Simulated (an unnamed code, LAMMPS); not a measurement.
# How settings change the result for aqueous Cs+ and Br-, 21.3 mol of salt per kg of water at 360 K (98 atoms), part 5 of 5

One fixed geometry of aqueous Cs+ and Br-, 21.3 mol of salt per kg of water at 360 K (98 atoms) is solved on a ladder of settings. A setting counts as converged where the r.m.s. difference of forces stays under 1 % of the r.m.s. force.

unnamed code; Kohn-Sham DFT, PBE+D3(BJ), PAW (set soft_2), plane waves.

The cell: 26 O, 52 H, 10 Cs and 10 Br. The network of contacts between molecules at the start is that of the classical potential that made the cell. The concentration wasn't checked against solubility and may exceed it. The density was typed from a rule of thumb and may lie off the real one at this temperature. Only the Γ point is sampled in the main run, in a cell whose shortest periodic width is 12 Å.

So far. Step 12 (Another try, on a changed input): The fault in the input: a keyword of another program (ENCUT = 60). The fix is to take the foreign keyword out. Step 13 (Other settings): Forces differ from the reference by 0.021 meV/Å r.m.s., 0.0042 % of their size. It took 60 s and 17 cycles; the reference's time can't be set against it, since the two runs asked for unlike analyses.

## Step 15: What the reference run shows

With the settings judged, the reference run is read for its physics.

Neighbours are counted within 1.21 Å (H-O), 3.63 Å (O-Cs), 4.26 Å (Br-Cs).

Length of the force by element and coordination:

| element | coordination | atoms | mean length of the force (eV/Å) | spread | least | most |
| --- | --- | --- | --- | --- | --- | --- |
| Br | all | 10 | 0.506 | 0.183 | 0.267 | 0.787 |
| Br | 2 | 2 | 0.468 | 0.0555 | 0.412 | 0.523 |
| Br | 3 | 3 | 0.546 | 0.144 | 0.342 | 0.655 |
| Br | 4 | 2 | 0.774 | 0.0125 | 0.762 | 0.787 |
| Br | 5 | 2 | 0.293 | 0.0253 | 0.267 | 0.318 |
| Br | 6 | 1 | 0.355 | 0 | 0.355 | 0.355 |
| Cs | all | 10 | 0.459 | 0.200 | 0.227 | 0.846 |
| Cs | 5 | 1 | 0.474 | 0 | 0.474 | 0.474 |
| Cs | 6 | 5 | 0.440 | 0.215 | 0.227 | 0.846 |
| Cs | 7 | 3 | 0.369 | 0.0839 | 0.283 | 0.483 |
| Cs | 8 | 1 | 0.807 | 0 | 0.807 | 0.807 |
| H | all | 52 | 0.978 | 0.241 | 0.486 | 1.50 |
| O | all | 26 | 0.716 | 0.284 | 0.173 | 1.30 |
| O | 2 | 6 | 0.527 | 0.176 | 0.291 | 0.766 |
| O | 3 | 14 | 0.689 | 0.264 | 0.173 | 1.30 |
| O | 4 | 5 | 0.936 | 0.247 | 0.657 | 1.24 |
| O | 5 | 1 | 1.13 | 0 | 1.13 | 1.13 |

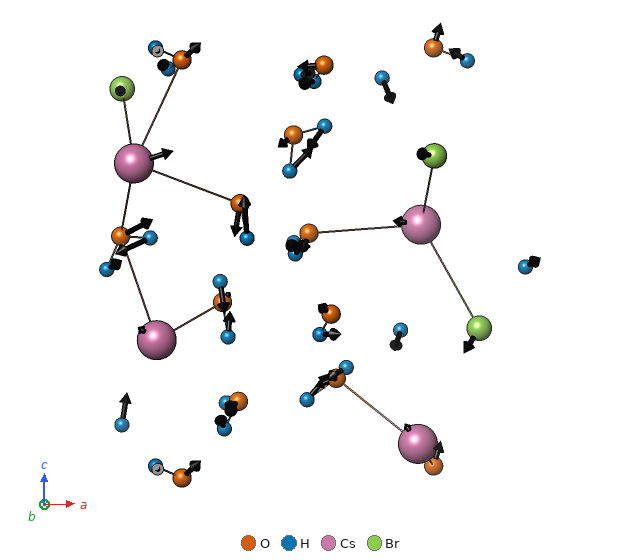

Forces as arrows; the longest in the cell is 1.50 eV/Å. Drawn is a slice 4 Å thick, seen along the normal of the ac plane. Bonds to atoms that aren't drawn are left out.

Löwdin charges by element and coordination (they lack the spilled electrons, 0.030 e an atom on average):

| element | coordination | atoms | mean charge (e) | spread | least | most |
| --- | --- | --- | --- | --- | --- | --- |
| Br | all | 10 | -0.581 | 0.055 | -0.689 | -0.484 |
| Br | 2 | 2 | -0.510 | 0.0252 | -0.535 | -0.484 |
| Br | 3 | 3 | -0.556 | 0.0231 | -0.578 | -0.524 |
| Br | 4 | 2 | -0.607 | 0.0182 | -0.625 | -0.589 |
| Br | 5 | 2 | -0.608 | 0.0058 | -0.614 | -0.603 |
| Br | 6 | 1 | -0.689 | 0 | -0.689 | -0.689 |
| Cs | all | 10 | 0.813 | 0.0239 | 0.780 | 0.872 |
| Cs | 5 | 1 | 0.817 | 0 | 0.817 | 0.817 |
| Cs | 6 | 5 | 0.798 | 0.0138 | 0.780 | 0.818 |
| Cs | 7 | 3 | 0.838 | 0.0244 | 0.819 | 0.872 |
| Cs | 8 | 1 | 0.812 | 0 | 0.812 | 0.812 |
| H | all | 52 | 0.368 | 0.0171 | 0.33 | 0.397 |
| O | all | 26 | -0.712 | 0.0252 | -0.745 | -0.653 |
| O | 2 | 6 | -0.691 | 0.0189 | -0.707 | -0.653 |
| O | 3 | 14 | -0.713 | 0.025 | -0.745 | -0.668 |
| O | 4 | 5 | -0.730 | 0.012 | -0.744 | -0.709 |
| O | 5 | 1 | -0.734 | 0 | -0.734 | -0.734 |

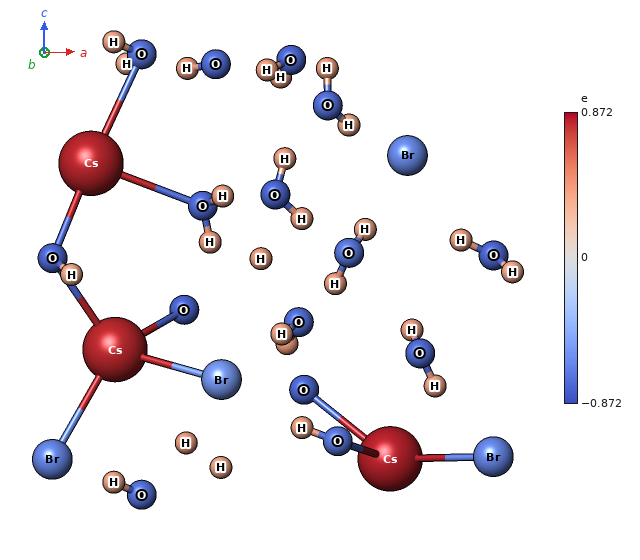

Atoms coloured by Löwdin charge. Drawn is a slice 5 Å thick, seen along the normal of the ac plane. Bonds to atoms that aren't drawn are left out.

Density of states as counts of states in windows of 1 eV (from the Fermi level), total and the larger projections:

| from (eV) | to (eV) | total | O p | Cs p | Br p | H s | Br s |
| --- | --- | --- | --- | --- | --- | --- | --- |
| -18 | -16 | 0.0 | 0.0 | 0.0 | 0.0 | 0.0 | 0.0 |
| -16 | -15 | 2.8 | 0.0 | 0.0 | 0.0 | 0.1 | 2.5 |
| -15 | -14 | 17.1 | 0.0 | 0.2 | 0.0 | 0.4 | 15.7 |
| -14 | -13 | 0.1 | 0.0 | 0.0 | 0.0 | 0.0 | 0.1 |
| -13 | -11 | 0.0 | 0.0 | 0.0 | 0.0 | 0.0 | 0.0 |
| -11 | -10 | 0.3 | 0.2 | 0.0 | 0.0 | 0.1 | 0.0 |
| -10 | -9 | 36.8 | 23.7 | 1.5 | 0.4 | 10.4 | 0.2 |
| -9 | -8 | 53.8 | 11.8 | 35.9 | 0.9 | 4.6 | 0.2 |
| -8 | -7 | 21.2 | 2.5 | 17.8 | 0.3 | 0.4 | 0.1 |
| -7 | -6 | 7.9 | 5.8 | 0.2 | 0.2 | 0.8 | 0.0 |
| -6 | -5 | 29.7 | 21.9 | 1.4 | 0.9 | 2.1 | 0.0 |
| -5 | -4 | 15.5 | 12.1 | 0.7 | 0.6 | 0.7 | 0.0 |
| -4 | -3 | 48.3 | 37.7 | 0.6 | 8.6 | 0.2 | 0.0 |
| -3 | -2 | 60.6 | 14.7 | 1.3 | 43.2 | 0.4 | 0.0 |
| -2 | -1 | 1.9 | 0.0 | 0.1 | 1.7 | 0.0 | 0.0 |
| -1 | 1 | 0.0 | 0.0 | 0.0 | 0.0 | 0.0 | 0.0 |
| 1 | 2 | 0.9 | 0.0 | 0.0 | 0.0 | 0.2 | 0.1 |
| 2 | 3 | 1.1 | 0.0 | 0.0 | 0.0 | 0.3 | 0.1 |
| 3 | 4 | 18.9 | 1.0 | 0.1 | 0.4 | 5.4 | 0.3 |
| 4 | 5 | 34.9 | 1.3 | 0.1 | 0.5 | 6.9 | 0.2 |

Between -22 and -18 eV lie 72 more states.

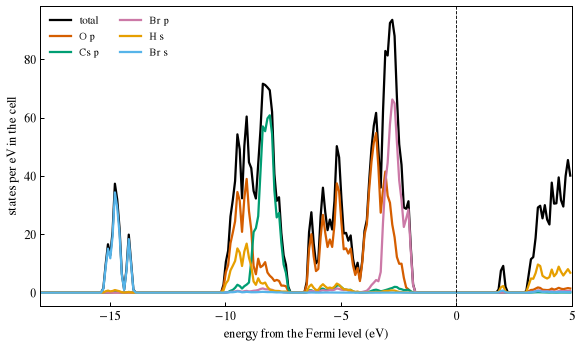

Total and projected density of states, with the broadening of the input.

The levels nearest the highest filled one (over half full), pooled over k-points and spins:

| level less the highest filled one (eV) | occupation |
| --- | --- |
| -0.319 | 2 |
| -0.301 | 2 |
| -0.159 | 2 |
| -0.118 | 2 |
| -0.0798 | 2 |
| 0 | 2 |
| 3.99 | 0 |
| 5.21 | 0 |
| 5.38 | 0 |
| 5.50 | 0 |
| 5.57 | 0 |
| 5.60 | 0 |

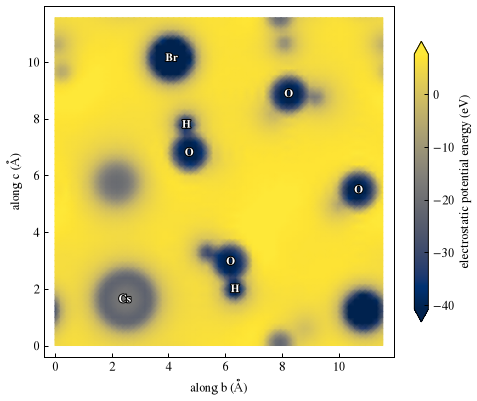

Electrostatic potential energy in the bc plane at fractional x = 0.342, with atoms of O and H and Cs and Br within 0.2 Å of it. With pseudopotentials it is smooth inside the atoms' cores, unlike the true potential. The map starts off the cell's origin, so that atoms lie inside it.

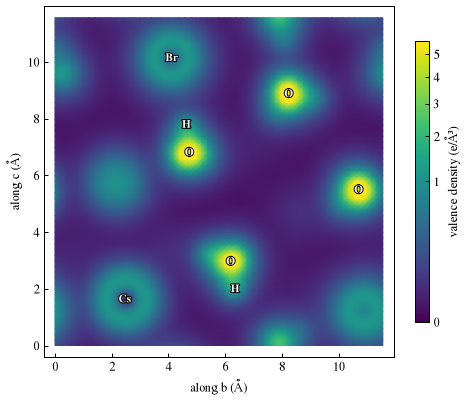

Valence density in the bc plane at fractional x = 0.342, with atoms of O and H and Cs and Br within 0.2 Å of it. It is the smooth field of the valence electrons, not physical close to the nuclei. The map starts off the cell's origin, so that atoms lie inside it. The colour scale is stretched toward low values.

Mean Löwdin charges: Br -0.58, Cs +0.81, H +0.37, O -0.71 e (they miss 0.81 % of the electrons, so they add up to more than the cell's charge).

## Step 16: Distances and neighbours

Bonds and neighbours are counted at the geometry of the runs.

Density 2.79 g/cm³, 15.76 Å³ an atom.

Pair distribution functions g(r), in bins of 0.2 Å:

| r (Å) | total | H-H | H-O | H-Br | H-Cs | O-O | O-Br |
| --- | --- | --- | --- | --- | --- | --- | --- |
| 0.90 | 3.77 | 0.00 | 13.40 | 0.00 | 0.00 | 0.00 | 0.00 |
| 1.10 | 2.92 | 0.00 | 10.40 | 0.00 | 0.00 | 0.00 | 0.00 |
| 1.30 | 0.00 | 0.00 | 0.00 | 0.00 | 0.00 | 0.00 | 0.00 |
| 1.50 | 0.05 | 0.00 | 0.18 | 0.00 | 0.00 | 0.00 | 0.00 |
| 1.70 | 1.44 | 4.47 | 0.65 | 0.00 | 0.00 | 0.00 | 0.00 |
| 1.90 | 0.58 | 0.49 | 1.58 | 0.00 | 0.00 | 0.00 | 0.00 |
| 2.10 | 0.40 | 0.90 | 0.11 | 1.07 | 0.00 | 0.00 | 0.00 |
| 2.30 | 0.70 | 1.53 | 0.08 | 2.25 | 0.00 | 0.00 | 0.00 |
| 2.50 | 0.74 | 1.17 | 0.57 | 2.10 | 0.00 | 0.27 | 0.00 |
| 2.70 | 0.69 | 1.06 | 0.54 | 0.15 | 0.15 | 2.49 | 0.00 |
| 2.90 | 0.99 | 0.92 | 1.34 | 0.13 | 0.29 | 1.75 | 0.00 |
| 3.10 | 1.23 | 0.90 | 1.89 | 0.12 | 1.37 | 1.30 | 1.46 |
| 3.30 | 1.36 | 1.04 | 1.43 | 0.33 | 1.41 | 2.17 | 2.60 |
| 3.50 | 1.32 | 1.40 | 1.29 | 0.48 | 1.72 | 1.36 | 1.76 |
| 3.70 | 1.26 | 1.53 | 1.21 | 1.21 | 1.73 | 0.79 | 0.17 |
| 3.90 | 1.20 | 1.12 | 1.38 | 1.40 | 1.39 | 1.19 | 0.93 |
| 4.10 | 1.19 | 1.04 | 1.52 | 1.12 | 1.07 | 1.71 | 0.82 |
| 4.30 | 1.14 | 1.19 | 1.24 | 0.95 | 0.83 | 1.18 | 1.04 |
| 4.50 | 1.01 | 1.17 | 0.74 | 1.10 | 0.99 | 0.98 | 1.40 |
| 4.70 | 0.92 | 1.10 | 0.88 | 0.80 | 0.75 | 0.99 | 1.40 |
| 4.90 | 0.93 | 0.96 | 1.02 | 0.98 | 0.98 | 0.53 | 0.69 |
| 5.10 | 0.96 | 0.72 | 1.18 | 0.77 | 0.91 | 0.84 | 1.00 |
| 5.30 | 0.94 | 0.91 | 0.83 | 1.01 | 0.93 | 0.83 | 1.52 |
| 5.50 | 0.89 | 0.97 | 0.72 | 0.90 | 1.14 | 1.02 | 0.62 |
| 5.70 | 0.86 | 0.95 | 0.81 | 0.84 | 0.72 | 0.95 | 0.87 |

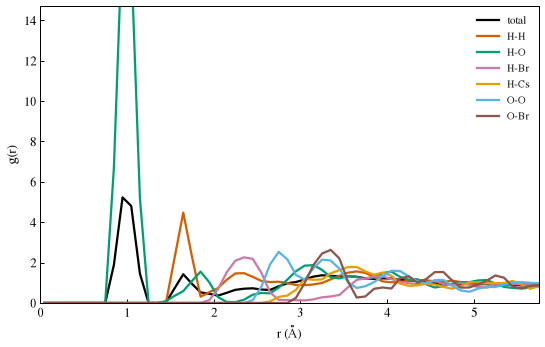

Pair distribution functions, lightly smoothed, with peaks cut at 14.

Bonds by pair of elements; cutoffs follow the first minimum of g(r), held within bounds set by covalent radii, and pairs that aren't listed don't count as bonded:

| pair A-B | cutoff (Å) | bonds | mean length (Å) | spread (Å) | shortest (Å) | B about A | A about B |
| --- | --- | --- | --- | --- | --- | --- | --- |
| H-O | 1.21 | 52 | 1 | 0 | 1 | 1 | 2 |
| O-Cs | 3.63 | 27 | 3.04 | 0.237 | 2.73 | 1.04 | 2.7 |
| Br-Cs | 4.26 | 37 | 3.52 | 0.275 | 3.18 | 3.7 | 3.7 |

How many atoms have how many bonded neighbours:

| element | mean | 1 | 2 | 3 | 4 | 5 | 6 | 7 | 8 |
| --- | --- | --- | --- | --- | --- | --- | --- | --- | --- |
| Br | 3.7 | 0 | 2 | 3 | 2 | 2 | 1 | 0 | 0 |
| Cs | 6.4 | 0 | 0 | 0 | 0 | 1 | 5 | 3 | 1 |
| H | 1 | 52 | 0 | 0 | 0 | 0 | 0 | 0 | 0 |
| O | 3.04 | 0 | 6 | 14 | 5 | 1 | 0 | 0 | 0 |

Bond angles, per cent of each kind in bins of 5°:

| angle (°) | Br-Cs-O | Cs-Br-Cs | Br-Cs-Br | Cs-O-H | O-Cs-O |
| --- | --- | --- | --- | --- | --- |
| 50–55 | 4.8 | 0.0 | 0.0 | 0.0 | 2.9 |
| 55–60 | 2.4 | 0.0 | 0.0 | 0.0 | 0.0 |
| 60–65 | 0.0 | 0.0 | 1.8 | 3.7 | 8.6 |
| 65–70 | 3.6 | 1.7 | 1.8 | 1.8 | 14.3 |
| 70–75 | 5.9 | 10.3 | 12.3 | 3.7 | 2.9 |
| 75–80 | 9.5 | 6.9 | 8.8 | 3.7 | 5.7 |
| 80–85 | 8.3 | 10.3 | 12.3 | 1.8 | 5.7 |
| 85–90 | 7.1 | 8.6 | 5.3 | 5.6 | 8.6 |
| 90–95 | 9.5 | 8.6 | 7.0 | 5.6 | 8.6 |
| 95–100 | 1.2 | 8.6 | 8.8 | 3.7 | 5.7 |
| 100–105 | 3.6 | 3.5 | 8.8 | 7.4 | 5.7 |
| 105–110 | 4.8 | 6.9 | 5.3 | 3.7 | 2.9 |
| 110–115 | 7.1 | 6.9 | 3.5 | 5.6 | 2.9 |
| 115–120 | 2.4 | 3.5 | 3.5 | 9.3 | 0.0 |
| 120–125 | 2.4 | 5.2 | 0.0 | 16.7 | 2.9 |
| 125–130 | 2.4 | 1.7 | 3.5 | 11.1 | 2.9 |
| 130–135 | 4.8 | 1.7 | 3.5 | 0.0 | 0.0 |
| 135–140 | 8.3 | 3.5 | 3.5 | 5.6 | 2.9 |
| 140–145 | 2.4 | 0.0 | 1.8 | 1.8 | 5.7 |
| 145–150 | 3.6 | 1.7 | 0.0 | 5.6 | 2.9 |
| 150–155 | 0.0 | 5.2 | 1.8 | 3.7 | 0.0 |
| 155–160 | 1.2 | 3.5 | 0.0 | 0.0 | 0.0 |
| 160–165 | 3.6 | 0.0 | 1.8 | 0.0 | 2.9 |
| 165–170 | 1.2 | 0.0 | 1.8 | 0.0 | 2.9 |
| 170–175 | 0.0 | 1.7 | 1.8 | 0.0 | 2.9 |
| 175–180 | 0.0 | 0.0 | 1.8 | 0.0 | 0.0 |

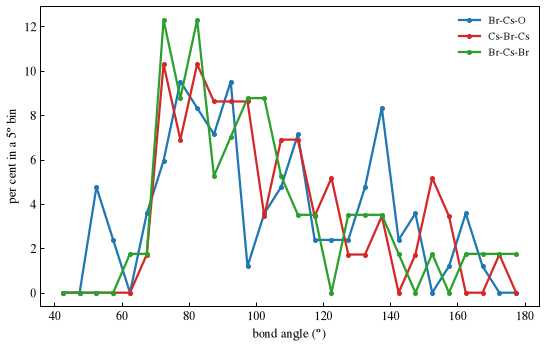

Distributions of the most common bond angles.

Bond angles (no mean is given where the spread exceeds 20°):

| angle | count | mean (°) | spread (°) |
| --- | --- | --- | --- |
| Br-Cs-O | 84 | - | - |
| Cs-Br-Cs | 58 | - | - |
| Br-Cs-Br | 57 | - | - |
| Cs-O-H | 54 | - | - |
| O-Cs-O | 35 | - | - |

Hydrogen bonds between water molecules (O–O under 3.5 Å, H–O···O angle under 30°):

| hydrogen bonds to other water | molecules |
| --- | --- |
| 0 | 5 |
| 1 | 7 |
| 2 | 10 |
| 3 | 3 |
| 4 | 1 |

First shells of the ions:

| ion | count | shell | mean number |
| --- | --- | --- | --- |
| Cs | 10 | water O within 4.0 A | 3.6 |

Bond length by coordination (bonds to H left out):

| element | coordination | atoms | mean bond length (Å) |
| --- | --- | --- | --- |
| Br | 2 | 2 | 3.42 |
| Br | 3 | 3 | 3.47 |
| Br | 4 | 2 | 3.48 |
| Br | 5 | 2 | 3.60 |
| Br | 6 | 1 | 3.60 |
| Cs | 5 | 1 | 3.24 |
| Cs | 6 | 5 | 3.41 |
| Cs | 7 | 3 | 3.19 |
| Cs | 8 | 1 | 3.39 |
| O | 3 | 14 | 3.01 |
| O | 4 | 5 | 3.04 |
| O | 5 | 1 | 3.24 |

By these cutoffs 30 % of Br atoms have 3, 50 % of Cs atoms have 6, all H atoms have 1 and 54 % of O atoms have 3 bonded neighbours. The 26 water molecules hold 1.54 hydrogen bonds each to other water on average, with a mean O–O distance of 2.83 Å. Ion shells in this frame: Cs 3.6 (water O within 4.0 Å).

The surroundings of Cs79, one of the 10 Cs atoms, nearest first, numbered as they follow in the input and with coordinates relative to it.

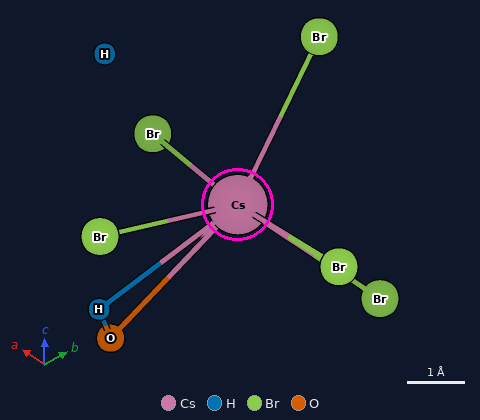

The atoms of the table, within 3.6 Å (arrows a, b, c point along x, y, z); some may hide others; the central atom is ringed.

| atom | x | y | z | distance (Å) | bonds | Löwdin charge (e) | Fx | Fy | Fz (eV/Å) |
| --- | --- | --- | --- | --- | --- | --- | --- | --- | --- |
| Cs79 | 0.00 | 0.00 | 0.00 | 0.00 | 6 | 0.78 | 0.32 | 0.04 | -0.27 |
| H26 | 0.76 | -2.58 | -1.49 | 3.08 | 1 | 0.37 | -1.03 | -0.72 | -0.38 |
| Br90 | -3.32 | 0.37 | -0.36 | 3.36 | 4 | -0.63 | -0.36 | 0.01 | 0.67 |
| Br96 | 0.02 | -2.15 | 2.60 | 3.37 | 2 | -0.48 | -0.02 | 0.40 | -0.09 |
| O25 | -0.09 | -3.10 | -1.39 | 3.40 | 5 | -0.73 | 0.89 | 0.58 | 0.39 |
| Br93 | 0.90 | 2.73 | 1.87 | 3.43 | 6 | -0.69 | 0.06 | 0.15 | -0.31 |
| Br92 | 2.86 | -0.58 | -2.05 | 3.57 | 2 | -0.53 | -0.04 | -0.49 | 0.17 |
| Br89 | -0.04 | 2.52 | -2.58 | 3.60 | 5 | -0.61 | 0.19 | -0.13 | -0.14 |
| H23 | 2.37 | -1.12 | 2.52 | 3.64 | 1 | 0.36 | 1.09 | 0.04 | -0.62 |

The column of bonds counts only the pairs H-O within 1.21 Å, O-Cs within 3.63 Å, Br-Cs within 4.26 Å; other neighbours, such as metal atoms beside each other in a compound, aren't counted, and periodic images can show an atom twice.

## Step 17: Outcome

```
free energy per atom                             : -1022.1185 eV/atom
pressure                                         : 0.5899 GPa
r.m.s. force component                           : 0.5001 eV/Å
gap (highest filled to lowest empty level) : 3.99 eV
wall time of the 10 DFT runs                     : 13 min
```

**Reading.** Tightening the reference moves its forces by 1.0 % with a cutoff of 500 eV and 0.53 % with the k-mesh 2×2×2, so it isn't converged in the basis. Of the other numerical variants, support functions low (2.3 %) and cutoff 250 eV (25 %) lie over 1 %. Among the changes of functional, dispersion, potentials or spin set against this reference that can be judged, functional PBE0+D3(BJ) moves the forces most, by 326 meV/Å r.m.s. (65 %). Left aside here: crystal.symmetry.detect = false, magnetization.spin_polarized = true and starting moments = "other" (0.021 meV/Å). At 98 atoms the run with support functions low takes roughly 7.1 times the time of plane waves (whose run also made extra analyses, so the like-for-like ratio is larger), in 13 SCF cycles against 9. Differences between support functions and plane waves include what basis error the plane-wave run still has. The gap changes by +1.98 eV with PBE0 (besides, the parameters of the dispersion term change with the functional).

Between filled and empty levels lie 3.99 eV (at Γ alone); a semilocal functional tends to put such gaps too low. In a disordered cell it changes from sample to sample and from frame to frame. Counting bonds as in the table, 30 % of Br atoms have 3, 50 % of Cs atoms have 6, all H atoms have 1 and 54 % of O atoms have 3 bonded neighbours. The 26 water molecules hold 1.54 hydrogen bonds each to other water on average, with a mean O–O distance of 2.83 Å.

What to keep in mind: The force components of 0.50 eV/Å r.m.s. reflect the temperature of the frame as well as the gap between the generating potential and DFT, above all in bond lengths inside molecules. The pressure of a single frame lacks the kinetic term.

Wall times in the study that this comes from, which may hold more runs than are used here (Cs5H26Br5O13, 98 atoms), on shared hosts:

| program | run | level | k-mesh | cutoff | hardware | wall time |
| --- | --- | --- | --- | --- | --- | --- |
| unnamed code | SCF and DOS | PBE+D3(BJ) | 1×1×1 | 420 eV | 4 threads of Arm Neoverse V1 | 23 s |
| unnamed code | SCF and DOS | – | 1×1×1 | 420 eV | 4 threads of Arm Neoverse V1 | 32 s |
| unnamed code | SCF and DOS | PBEsol+D3(BJ) | 1×1×1 | 420 eV | 4 threads of Arm Neoverse V1 | 20 s |
| unnamed code | SCF and DOS (altered settings) | PBE+D3(BJ) | 1×1×1 | 250 eV | 4 threads of Arm Neoverse V1 | 10 s |
| unnamed code | SCF and DOS | RPBE+D3(BJ) | 1×1×1 | 420 eV | 4 threads of Arm Neoverse V1 | 21 s |
| unnamed code | SCF and DOS | PBE+D3(BJ) | 2×2×2 | 420 eV | 4 threads of Arm Neoverse V1 | 2.7 min |
| unnamed code | SCF and DOS | PBE+D3(BJ), low-accuracy support functions | 1×1×1 | 420 eV | 4 threads of Arm Neoverse V1 | 2.7 min |
| unnamed code | SCF and DOS | PBE0+D3(BJ) | 1×1×1 | 420 eV | 4 threads of Arm Neoverse V1 | 4.6 min |
| unnamed code | SCF and DOS | PBE+D3(BJ) | 1×1×1 | 500 eV | 4 threads of Arm Neoverse V1 | 28 s |
| unnamed code | SCF and DOS | PBE+D3(BJ), spin-polarised | 1×1×1 | 420 eV | 4 threads of Arm Neoverse V1 | 60 s |

[Logs are printed without paths, hosts, clocks, repeated set-up lines and the standing remarks that a program may print on its own settings, such as how far it seeks lower states.]

[Hosts, paths, dates, database ids (printed as entryN), source tags and the programs' standing remarks are cut or masked in the printed files.]
